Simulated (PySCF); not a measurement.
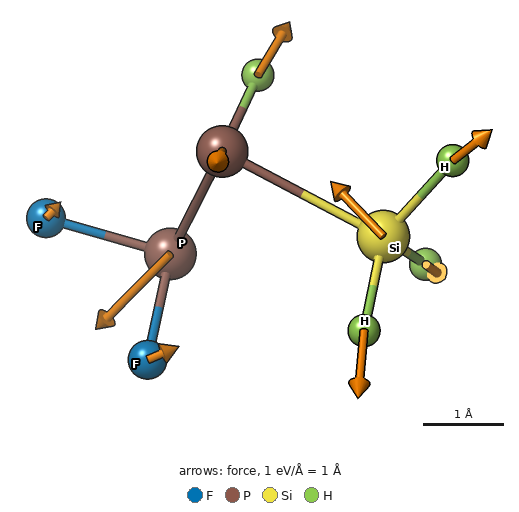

Starting geometry of SiH3PHPF2 with the computed forces as orange arrows. A ball-and-stick model, seen at a tilt.

The start comes from GFN2-xTB. Its atoms were then displaced at random by about 0.01 Å.

All numbers below come from PBE0-D3(BJ)/def2-SVP geometry optimisation, gas phase (PySCF 2.14.0, density-fitted response routines). 

Question: What follows when this structure is relaxed?

Answer: It isn't relaxed: the largest force vector, on a P atom, is 1.52 eV/Å. The final displacements have little in common with the starting forces (cosine between the two patterns 0.13). The atom that moves furthest after the best rigid fit is an F atom (0.61 Å). Largest moves by element: F 0.61 Å, P 0.26 Å, H 0.24 Å, Si 0.11 Å. Some distances before and after: P–P 2.150 → 2.238 Å, H–Si 1.438 → 1.488 Å, H–P 1.388 → 1.430 Å, H–Si 1.455 → 1.492 Å. Bond angles that change, for instance: P–P–Si 92.4° → 95.4°, F–P–F 94.8° → 97.4°, P–Si–H 105.8° → 108.1°. Among other motions, groups turn about P–P by about 30°. The energy falls by 0.174 eV in 13 geometry steps.

The PBE0-D3(BJ)/def2-SVP geometry optimisation behind this (9 atoms in its input) took 77 s on one thread of Arm Neoverse N1, with a peak memory of 0.42 GiB. The host was shared, so the time is rough.
